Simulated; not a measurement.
# Molecular dynamics, with input and output: AlPH6 (part 2 of 2)

AlPH6; UKS r2SCAN/6-31G*. The geometry comes from this level: PBE0-D4/def2-TZVP.

Geometry of the input (Å):
```
Al -0.4721  0.1669  -1.3545
P  0.3715  -0.1370  0.9946
H  0.0300  -1.2407  -1.9201
H  -2.0164  0.3347  -0.9800
H  0.3798  1.4758  -1.6929
H  0.1672  0.8969  1.9305
H  1.7503  -0.3402  1.2048
H  -0.1181  -1.2134  1.7617
```

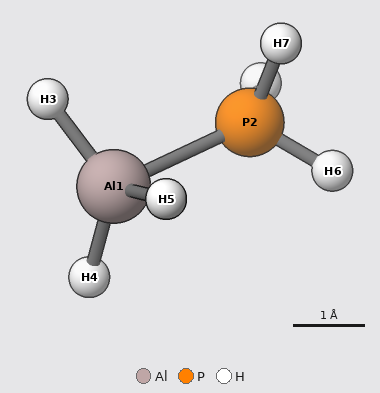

**Figure 1.** The geometry at step 29 of the log (ball-and-stick view, seen at a tilt; atoms are numbered from 1 in the order of the input).

## Trajectory as extended XYZ, continued
```
8
Properties=species:S:1:pos:R:3:forces:R:3 step=8 time_fs=8.0 energy=-15979.79929 temperature=374.6
Al   -0.4548    0.1469   -1.3107    0.2817   0.8015  -0.5340
P     0.3524   -0.1255    0.9630   -0.6706  -0.5703   1.0198
H     0.0695   -1.2439   -2.0097   -0.1959   0.3675   0.3006
H    -1.9856    0.4464   -0.9269   -0.0431  -0.1893  -0.1394
H     0.4303    1.5546   -1.5788   -0.3312  -0.7170   0.0580
H     0.2457    0.9314    1.9519   -0.0816  -0.7133  -0.5199
H     1.7509   -0.2712    0.9731    0.0905  -0.3479   0.3328
H    -0.1937   -1.3226    1.6944    0.9501   1.3690  -0.5178
8
Properties=species:S:1:pos:R:3:forces:R:3 step=10 time_fs=10.0 energy=-15979.75433 temperature=318.6
Al   -0.4472    0.1441   -1.3020   -0.8540   0.8357  -0.1911
P     0.3483   -0.1223    0.9540   -0.9407  -0.7551   1.4652
H     0.0574   -1.1971   -2.0015   -0.0242  -0.1365   0.0794
H    -2.0239    0.4666   -0.9144    0.4609  -0.3035  -0.2558
H     0.4019    1.4951   -1.5407    0.0689  -0.0792  -0.0756
H     0.2505    0.9346    1.9624   -0.0380  -0.8652  -0.7001
H     1.7360   -0.2814    0.9382    0.3308  -0.3192   0.3629
H    -0.1827   -1.3449    1.7024    0.9964   1.6231  -0.6848
8
Properties=species:S:1:pos:R:3:forces:R:3 step=12 time_fs=12.0 energy=-15979.79407 temperature=366.8
Al   -0.4408    0.1424   -1.2936   -1.8340   0.6264   0.1244
P     0.3431   -0.1201    0.9468   -0.4310  -0.7720   1.0103
H     0.0445   -1.1557   -1.9904    0.1636  -0.6816  -0.1845
H    -2.0452    0.4753   -0.9116    0.6894  -0.3507  -0.2900
H     0.3765    1.4330   -1.5057    0.5893   0.7762  -0.2382
H     0.2538    0.9060    1.9473   -0.0395  -0.4521  -0.3808
H     1.7328   -0.3036    0.9170    0.2224  -0.2007   0.3387
H    -0.1344   -1.3069    1.6853    0.6399   1.0544  -0.3799
8
Properties=species:S:1:pos:R:3:forces:R:3 step=15 time_fs=15.0 energy=-15979.72436 temperature=280.9
Al   -0.4362    0.1415   -1.2806   -2.0218   0.3300  -0.0218
P     0.3347   -0.1183    0.9377    1.2687   0.1974  -1.2672
H     0.0374   -1.1441   -1.9879    0.2210  -0.8140  -0.2499
H    -2.0292    0.4638   -0.9275    0.5169  -0.2837  -0.2203
H     0.3836    1.4007   -1.4709    0.8315   1.1878  -0.3078
H     0.2555    0.8424    1.9074   -0.0721   0.8106   0.6858
H     1.7396   -0.3487    0.9085   -0.2128   0.1114   0.2197
H    -0.0264   -1.1967    1.6456   -0.5314  -1.5395   1.1616
8
Properties=species:S:1:pos:R:3:forces:R:3 step=17 time_fs=17.0 energy=-15979.75461 temperature=321.1
Al   -0.4367    0.1416   -1.2720   -1.0503   0.4124  -0.6231
P     0.3308   -0.1171    0.9302    1.6051   0.2857  -1.3531
H     0.0430   -1.1749   -1.9980    0.0859  -0.3418  -0.0033
H    -1.9928    0.4421   -0.9490    0.0739  -0.1524  -0.1186
H     0.4269    1.4339   -1.4621    0.3784   0.4953  -0.1774
H     0.2535    0.8301    1.9061   -0.0366   0.9813   0.7551
H     1.7367   -0.3753    0.9140   -0.2759   0.3009   0.1139
H     0.0284   -1.1778    1.6632   -0.7803  -1.9814   1.4066
8
Properties=species:S:1:pos:R:3:forces:R:3 step=19 time_fs=19.0 energy=-15979.86249 temperature=451.8
Al   -0.4387    0.1422   -1.2642    0.1656   0.4603  -1.2830
P     0.3287   -0.1156    0.9212    1.0238  -0.8311   0.8674
H     0.0520   -1.2186   -2.0081   -0.0602   0.2011   0.2731
H    -1.9539    0.4147   -0.9751   -0.5278   0.0152  -0.0027
H     0.4846    1.4859   -1.4600   -0.1581  -0.2954  -0.0163
H     0.2501    0.8531    1.9315    0.0418   0.2912   0.0055
H     1.7238   -0.3906    0.9240   -0.0834   0.3850   0.0236
H     0.0550   -1.2287    1.7306   -0.4017  -0.2262   0.1324
8
Properties=species:S:1:pos:R:3:forces:R:3 step=21 time_fs=21.0 energy=-15979.68641 temperature=235.9
Al   -0.4404    0.1435   -1.2582    0.9776   0.4233  -1.7127
P     0.3279   -0.1151    0.9132    0.4453  -1.4137   2.7608
H     0.0588   -1.2552   -2.0080   -0.1418   0.5572   0.4377
H    -1.9348    0.3876   -1.0015   -0.9470   0.1417   0.0693
H     0.5369    1.5275   -1.4587   -0.5163  -0.7818   0.0951
H     0.2483    0.8875    1.9574    0.0896  -0.4027  -0.7064
H     1.7081   -0.3916    0.9349    0.2329   0.3619  -0.0375
H     0.0659   -1.2899    1.8040   -0.1402   1.1140  -0.9062
8
Properties=species:S:1:pos:R:3:forces:R:3 step=23 time_fs=23.0 energy=-15979.56294 temperature=82.1
Al   -0.4409    0.1454   -1.2547    0.9986   0.4261  -1.8123
P     0.3278   -0.1163    0.9086    0.1849  -1.4701   3.4242
H     0.0604   -1.2712   -1.9916   -0.1472   0.6560   0.4551
H    -1.9505    0.3658   -1.0255   -0.8080   0.1649   0.0565
H     0.5699    1.5400   -1.4539   -0.6731  -0.9417   0.1343
H     0.2498    0.9076    1.9576    0.0773  -0.6341  -0.9195
H     1.7010   -0.3787    0.9445    0.4326   0.3004  -0.0829
H     0.0710   -1.3109    1.8446   -0.0652   1.4984  -1.2553
8
Properties=species:S:1:pos:R:3:forces:R:3 step=25 time_fs=25.0 energy=-15979.71074 temperature=267.7
Al   -0.4400    0.1479   -1.2537    0.3580   0.4866  -1.6350
P     0.3278   -0.1194    0.9081    0.3572  -1.3502   2.9617
H     0.0565   -1.2626   -1.9580   -0.0809   0.4911   0.3303
H    -1.9961    0.3500   -1.0474   -0.2161   0.1177   0.0024
H     0.5776    1.5171   -1.4441   -0.6439  -0.8151   0.1019
H     0.2541    0.9047    1.9238    0.0104  -0.3426  -0.5974
H     1.7096   -0.3543    0.9509    0.3227   0.2508  -0.1262
H     0.0733   -1.2761    1.8384   -0.1075   1.1618  -1.0377
8
Properties=species:S:1:pos:R:3:forces:R:3 step=27 time_fs=27.0 energy=-15979.87539 temperature=473.4
Al   -0.4386    0.1511   -1.2550   -0.5497   0.4945  -1.2665
P     0.3284   -0.1241    0.9112    0.9236  -0.7754   1.2814
H     0.0496   -1.2358   -1.9119    0.0526   0.0762   0.0849
H    -2.0500    0.3386   -1.0693    0.3912   0.0695  -0.0320
H     0.5612    1.4636   -1.4305   -0.3936  -0.3798   0.0021
H     0.2587    0.8899    1.8680   -0.0939   0.4009   0.1468
H     1.7301   -0.3202    0.9525   -0.0166   0.1827  -0.1498
H     0.0712   -1.1989    1.7943   -0.3137  -0.0686  -0.0669
8
Properties=species:S:1:pos:R:3:forces:R:3 step=29 time_fs=29.0 energy=-15979.74943 temperature=322.7
Al   -0.4380    0.1550   -1.2581   -1.4878   0.2748  -0.8166
P     0.3301   -0.1297    0.9159    1.5737   0.5570  -0.8880
H     0.0448   -1.2064   -1.8626    0.2191  -0.4608  -0.2012
H    -2.0898    0.3300   -1.0924    0.7497   0.0500  -0.0351
H     0.5303    1.3962   -1.4169    0.1139   0.3695  -0.1426
H     0.2598    0.8902    1.8175   -0.1866   1.0219   0.7536
H     1.7501   -0.2792    0.9485   -0.3200   0.0465  -0.1180
H     0.0565   -1.1259    1.7492   -0.6620  -1.8590   1.4480
8
Properties=species:S:1:pos:R:3:forces:R:3 step=31 time_fs=31.0 energy=-15979.70584 temperature=269.4
Al   -0.4395    0.1593   -1.2625   -2.1460  -0.2222  -0.4881
P     0.3337   -0.1347    0.9197    1.4085   1.0314  -0.8453
H     0.0483   -1.1940   -1.8206    0.3198  -0.7906  -0.3739
H    -2.1016    0.3234   -1.1168    0.8112   0.0587  -0.0208
H     0.5039    1.3430   -1.4087    0.6880   1.1393  -0.2654
H     0.2539    0.9270    1.7936   -0.1977   0.6713   0.5551
H     1.7585   -0.2364    0.9402   -0.3723  -0.1387  -0.0263
H     0.0177   -1.1189    1.7555   -0.5114  -1.7491   1.4648
8
Properties=species:S:1:pos:R:3:forces:R:3 step=33 time_fs=33.0 energy=-15979.81765 temperature=408.7
Al   -0.4440    0.1633   -1.2675   -1.9232  -0.6309  -0.4482
P     0.3390   -0.1385    0.9226    0.2791   0.3960   1.0103
H     0.0637   -1.2107   -1.7922    0.2585  -0.6272  -0.3379
H    -2.0831    0.3190   -1.1421    0.5763   0.0903   0.0017
H     0.5026    1.3316   -1.4104    0.8165   1.2776  -0.2756
H     0.2406    0.9882    1.7898   -0.1231  -0.2827  -0.0545
H     1.7534   -0.1987    0.9309   -0.1227  -0.3020   0.0889
H    -0.0393   -1.1745    1.8140    0.2386   0.0790   0.0153
8
Properties=species:S:1:pos:R:3:forces:R:3 step=35 time_fs=35.0 energy=-15979.77893 temperature=365.6
Al   -0.4512    0.1664   -1.2733   -0.6839  -0.6557  -0.6137
P     0.3447   -0.1418    0.9267   -0.7694   0.1105   2.0738
H     0.0886   -1.2506   -1.7764    0.0681  -0.1080  -0.1818
H    -2.0431    0.3181   -1.1675    0.0486   0.1417   0.0318
H     0.5311    1.3672   -1.4224    0.3432   0.6395  -0.1691
H     0.2227    1.0397    1.7847   -0.0265  -0.9453  -0.4102
H     1.7439   -0.1723    0.9248    0.2411  -0.3951   0.1824
H    -0.0879   -1.2293    1.8751    0.7788   1.2124  -0.9133
8
Properties=species:S:1:pos:R:3:forces:R:3 step=38 time_fs=38.0 energy=-15979.71746 temperature=292.8
Al   -0.4631    0.1695   -1.2836    1.4708  -0.4670  -0.8069
P     0.3514   -0.1466    0.9375   -1.0869   0.0645   1.6919
H     0.1286   -1.3122   -1.7642   -0.2223   0.5892  -0.0097
H    -1.9880    0.3278   -1.2029   -0.8857   0.2211   0.0774
H     0.5910    1.4567   -1.4509   -0.4959  -0.4584   0.0096
H     0.1943    1.0499    1.7492    0.0452  -0.8350  -0.2052
H     1.7479   -0.1610    0.9294    0.2888  -0.4027   0.2397
H    -0.1045   -1.2248    1.9012    0.8859   1.2884  -0.9968
8
Properties=species:S:1:pos:R:3:forces:R:3 step=40 time_fs=40.0 energy=-15979.77935 temperature=369.8
Al   -0.4689    0.1707   -1.2920    1.9915  -0.3396  -0.7814
P     0.3542   -0.1496    0.9475   -0.3511   0.2172   0.2439
H     0.1464   -1.3292   -1.7573   -0.3272   0.7635   0.0025
H    -1.9876    0.3443   -1.2232   -0.9584   0.2096   0.0876
H     0.6121    1.5009   -1.4706   -0.7653  -0.8179   0.0702
H     0.1771    1.0162    1.7144    0.0040  -0.0296   0.3459
H     1.7643   -0.1727    0.9436   -0.0639  -0.3306   0.2245
H    -0.0738   -1.1606    1.8715    0.4702   0.3273  -0.1932
8
Properties=species:S:1:pos:R:3:forces:R:3 step=42 time_fs=42.0 energy=-15979.72825 temperature=310.8
Al   -0.4720    0.1714   -1.3015    1.5645  -0.1455  -0.6517
P     0.3566   -0.1523    0.9578    0.7219   1.0081  -1.8981
H     0.1519   -1.3175   -1.7506   -0.3340   0.6782  -0.0572
H    -2.0225    0.3687   -1.2403   -0.4252   0.1146   0.0830
H     0.6045    1.5145   -1.4878   -0.7974  -0.8837   0.0902
H     0.1598    0.9815    1.6927   -0.0564   0.8717   0.8866
H     1.7786   -0.1970    0.9664   -0.3547  -0.1955   0.1772
H    -0.0260   -1.0860    1.8365   -0.3188  -1.4479   1.3698
8
Properties=species:S:1:pos:R:3:forces:R:3 step=44 time_fs=44.0 energy=-15979.76239 temperature=360.8
Al   -0.4729    0.1719   -1.3120    0.6105   0.0798  -0.4458
P     0.3599   -0.1539    0.9659    0.8511   1.4189  -2.2959
H     0.1449   -1.2804   -1.7461   -0.2272   0.3299  -0.1763
H    -2.0734    0.3976   -1.2543    0.2637  -0.0196   0.0786
H     0.5667    1.4950   -1.5016   -0.5946  -0.6611   0.0795
H     0.1408    0.9776    1.7034    0.0370   0.8457   0.8144
H     1.7800   -0.2288    0.9961   -0.3350  -0.0260   0.1192
H     0.0111   -1.0634    1.8512   -0.6055  -1.9676   1.8263
8
Properties=species:S:1:pos:R:3:forces:R:3 step=46 time_fs=46.0 energy=-15979.93617 temperature=576.9
Al   -0.4729    0.1724   -1.3231   -0.5097   0.1823  -0.1715
P     0.3641   -0.1537    0.9714   -0.2053   0.5414  -0.0945
H     0.1295   -1.2310   -1.7485   -0.0194  -0.2321  -0.3337
H    -2.1151    0.4259   -1.2653    0.7290  -0.1377   0.0811
H     0.5067    1.4509   -1.5126   -0.1264  -0.0969   0.0292
H     0.1234    1.0040    1.7440    0.2824  -0.0343   0.2004
H     1.7694   -0.2619    1.0306   -0.0300   0.1189   0.0730
H     0.0273   -1.1103    1.9303   -0.1206  -0.3416   0.2161
8
Properties=species:S:1:pos:R:3:forces:R:3 step=48 time_fs=48.0 energy=-15979.79460 temperature=408.9
Al   -0.4737    0.1733   -1.3346   -1.5038  -0.0371   0.1188
P     0.3681   -0.1529    0.9767   -1.0254  -0.1236   1.7299
H     0.1132   -1.1902   -1.7636    0.1888  -0.7629  -0.4626
H    -2.1298    0.4491   -1.2732    0.8664  -0.2125   0.0916
H     0.4419    1.4035   -1.5226    0.5318   0.7365  -0.0639
H     0.1166    1.0297    1.7927    0.4634  -0.7559  -0.3366
H     1.7576   -0.2906    1.0680    0.2887   0.2079   0.0339
H     0.0383   -1.1719    2.0193    0.1902   0.9475  -1.1109
8
Properties=species:S:1:pos:R:3:forces:R:3 step=50 time_fs=50.0 energy=-15979.65955 temperature=244.7
Al   -0.4765    0.1740   -1.3459   -1.7922  -0.4595   0.2502
P     0.3709   -0.1522    0.9842   -1.0830  -0.4323   2.3298
H     0.1036   -1.1775   -1.7962    0.2314  -0.8645  -0.4517
H    -2.1121    0.4644   -1.2776    0.6786  -0.2319   0.1121
H     0.3968    1.3835   -1.5350    0.9764   1.3030  -0.1319
H     0.1272    1.0280    1.8296    0.4741  -0.9052  -0.5233
H     1.7561   -0.3116    1.1069    0.3228   0.2667  -0.0395
H     0.0558   -1.1997    2.0683    0.1919   1.3237  -1.5457
```

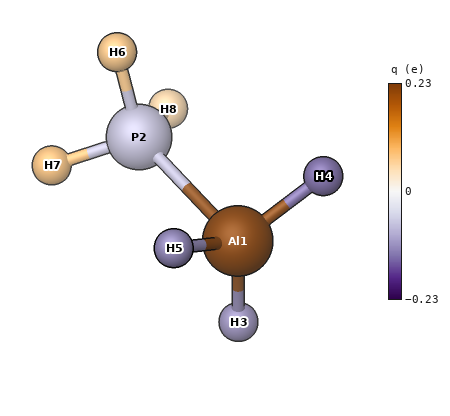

**Figure 2.** Mulliken charges, as the colour of each atom (ball-and-stick view, seen at a tilt; atoms are numbered from 1 in the order of the input). By element: Al +0.22, P −0.07 and H −0.14 to +0.09 e.

## Results in brief

| quantity | value |
| --- | --- |
| outcome | finished |
| mean temperature over the second half | 362 K |
| trajectory | 50 steps, 50 fs |
| ensemble | nvt_nose_hoover |
| temperature in the input | 700 K |
| time step | 1 fs |
| potential energy (last step) | −15979.6596 eV |
| SCF solution under orbital rotations (last step) | stable |
| largest force (length of the vector) (last step) | 2.605 eV/Å |
| dipole moment (last step) | 4.20 D |
| hardware | 4 threads of Arm Neoverse V1, 23 GiB of memory available, shared host |
| wall time | 64 s (CPU time 3.9 min) |
| peak memory | 0.15 GiB |

## Notes

So short a trajectory is not equilibrated. The mean temperature stays far from the 700 K of the thermostat over the second half: the run isn't equilibrated.
